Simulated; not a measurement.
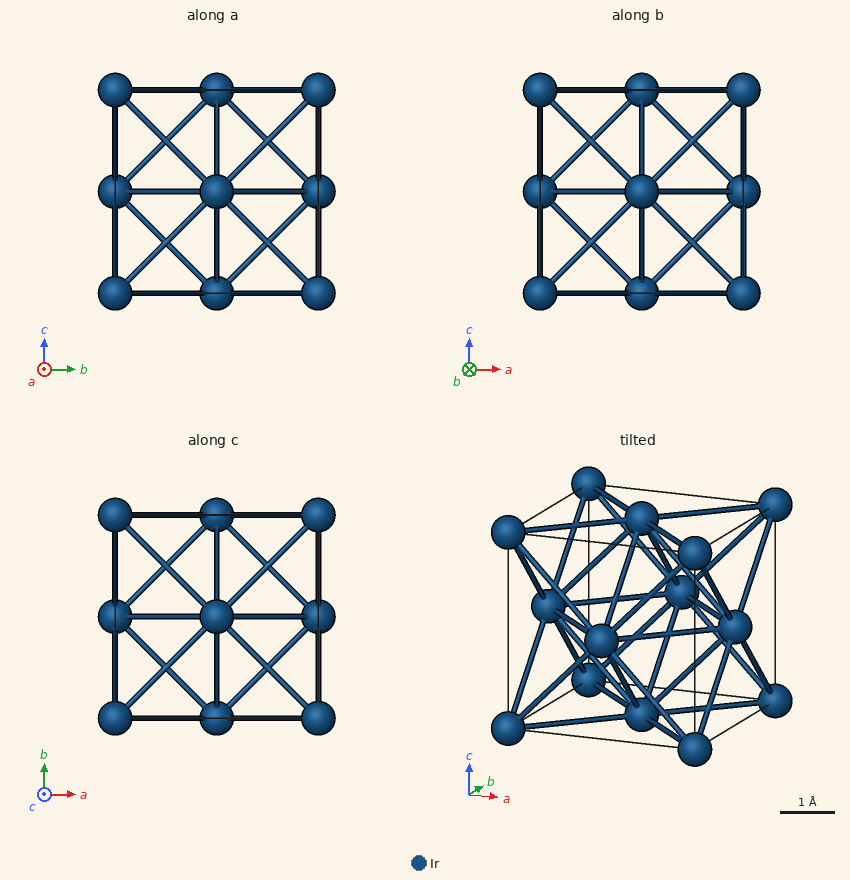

View along the a axis, along the b axis, along the c axis and slightly off an axis, drawn as a ball-and-stick model. The wireframe shows the conventional unit cell.

Lattice parameters: a = 3.8252 Å, b = 3.8252 Å, c = 3.8252 Å, α = 90.000°, β = 90.000°, γ = 90.000°.

> Put the structure into a CIF with its space group and independent sites.

```cif
data_structure
_symmetry_space_group_name_H-M 'F m -3 m'
_symmetry_Int_Tables_number 225
_cell_length_a 3.8252
_cell_length_b 3.8252
_cell_length_c 3.8252
_cell_angle_alpha 90.000
_cell_angle_beta 90.000
_cell_angle_gamma 90.000
_cell_volume 55.97
loop_
_atom_site_label
_atom_site_type_symbol
_atom_site_symmetry_multiplicity
_atom_site_Wyckoff_symbol
_atom_site_fract_x
_atom_site_fract_y
_atom_site_fract_z
_atom_site_occupancy
Ir1 Ir 4 a 0.0000 0.0000 0.0000 1
```

The structure was taken from the standard structure of this element. The cell was then strained or its atoms displaced on purpose. The program was used for an electronic-structure calculation on it.

The HSE06 single point behind this needed 20 s of wall time on 4 threads (processor not recorded). The program was a development build.
